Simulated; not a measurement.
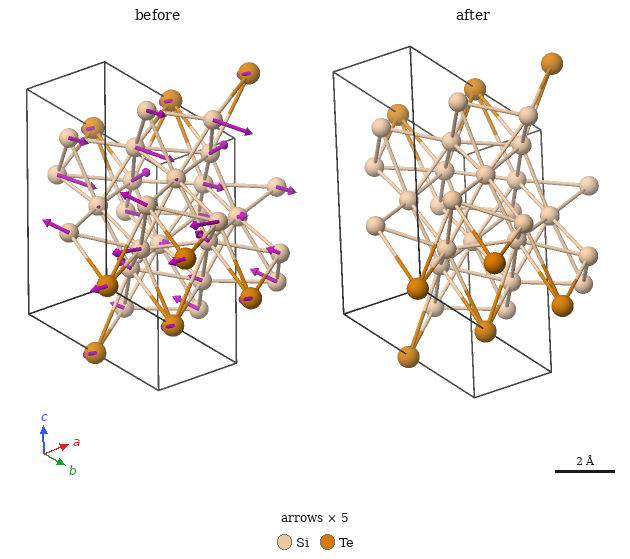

The structure of solid Si₅Te (a generated structure, set up in P1) (coarse preliminary run) before (left) and after (right) a relaxation, at one scale. The purple arrows give the displacements (the part carried along by the change of the cell is left out), 5 times their true length.

The picture is a ball-and-stick view of the cell of the calculation, repeated 2 × 1 × 1 with one cell outlined, seen from a free direction.

All numbers below come from DFT PBE, scalar-relativistic, plane waves, PAW. Set-up: plane-wave cutoff 420 eV; k-point mesh 6 × 4 × 4; occupations gaussian; smearing width 0.2 eV; no spin polarisation; cell and atoms relaxed; force threshold 0.025 eV/Å; at most 60 steps.

Q: What changed between the two?

A: The run was cut off at its time limit before the relaxation converged, so the last structure is only a point on the way. A Si atom moves most relative to the cell: 0.29 Å roughly along [2 1 0]. Largest moves by element: Si 0.29 Å, Te 0.24 Å. Cell: a 3.488 → 3.464 Å (−0.7 %), b 6.944 → 7.042 Å (+1.4 %), c 8.828 → 9.440 Å (+6.9 %), α 90.7° → 94.3°, β 93.0° → 95.0°, γ 89.9° → 90.4°. Volume +7.1 %. Among the contacts that change: Si–Te 3.002 → 3.533 Å, Si–Te 3.146 → 3.609 Å, Si–Te 3.069 → 3.450 Å, Si–Te 3.070 → 3.416 Å. Bond angles that change, for instance: Si–Te–Si 126.7° → 139.4°, Si–Si–Te 69.3° → 79.9°, Si–Si–Si 101.0° → 90.9°. The space group stays P1 (No. 1). The energy falls by 157 meV per atom in 2 geometry steps. The largest force component goes from 3.9 to 0.47 eV/Å. Pressure: 8.58 GPa at the start and 0.40 GPa at the end.

Timing: the PBE cell relaxation behind this (12 atoms in its input) was stopped at its time limit after 7.4 min of wall time on one thread of AMD EPYC (Zen 3), with a peak memory of 0.68 GiB. Launch command: `dft run input.yaml --threads 1 --pin off --max-ram 2560MiB --backend cpu --events-out ev --progress --plain --runs-dir out`. The host was shared, so the time is rough. The program was a development build.
